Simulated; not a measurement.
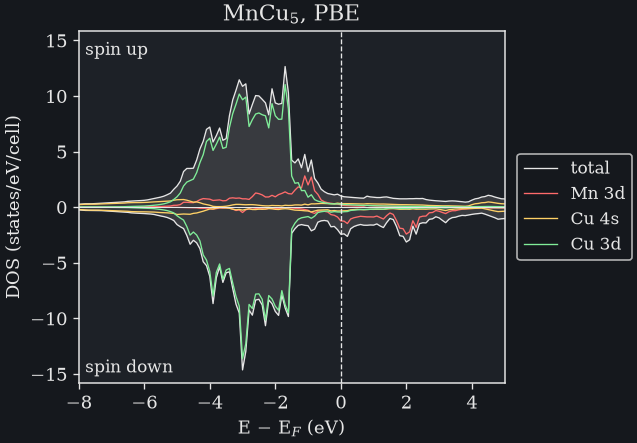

Describe the figure.

Density of states of MnCu5, space group P4/mmm (No. 123), 6 atoms in the cell. Method: DFT PBE, scalar-relativistic, plane waves, PAW, spin-polarised, 14×14×4 k mesh, 420 eV cutoff. Energies are counted from the Fermi level. The partial curves are projected on Löwdin-orthogonalised atomic shells; they sum to less than the total at higher energies, where shells without a projector contribute. Spin-down states are drawn negative.

It is a metal. The density of states at the Fermi level is about 3.3 per eV and cell (mean within 0.25 eV), or 0.55 per atom. By projected weight, the states within 0.3 eV of the Fermi level are Mn 3d (45 %), Cu 3d (25 %) and Cu 4s (25 %); the projections cover about 85 % of the total there. At the Fermi level spin up gives about 1 and spin down about 2.2 states per eV, a polarisation (up − down)/(up + down) of about −0.4. The two spin channels differ: the cell has a net moment of 3.6 μB, with spin up in the majority.

The structure is an invented one, so it need not be a known or stable phase.

Timing: the PBE single point behind this (6 atoms in its input) took 6.9 min (wall time) on one thread of Intel Xeon at 2.5 GHz (Skylake/Cascade Lake), with a peak memory of 1.1 GiB. The host was shared with other jobs. The program was a development build.
